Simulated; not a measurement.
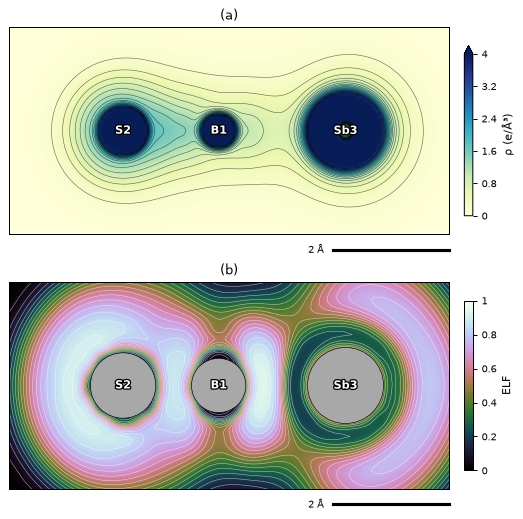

BSSb (SMILES [S][B][Sb]) (triplet). (a) electron density; (b) ELF on a plane that holds the molecular axis. Grey discs cover the atomic cores in the ELF map.

Geometry: BLYP-D3(BJ)/def2-SVP; core potentials replace the inner electrons of Sb.

The calculation used isolated molecule in a Gaussian basis; Kohn-Sham density functional theory, functional PBE0.

Q: What do the fields say about this system?

A: The plane passes through B, S and Sb nuclei. B–S (1.64 Å): ρ at the midpoint is about 1.5 e/Å³; the ELF peaks at about 0.90 between the atoms; localised, covalent bonding. B–Sb (2.18 Å): ρ at the midpoint is about 0.71 e/Å³; the ELF peaks at about 0.95 in the valence shell of B, 0.8 Å from its nucleus, and drops to about 0.20 between the two atoms. The ELF also peaks beside S2 and Sb3, away from the bonds: non-bonding electrons, paired or unpaired.

Timing: the run behind this (3 atoms in its input) took 14 s of wall time on one thread of Arm Neoverse N1. The command was `dft run input.yaml --threads 1 --pin off --max-ram 2610MiB --events-out events.jsonl --progress --plain --runs-dir runs`. The host was shared, and the program was a development build.
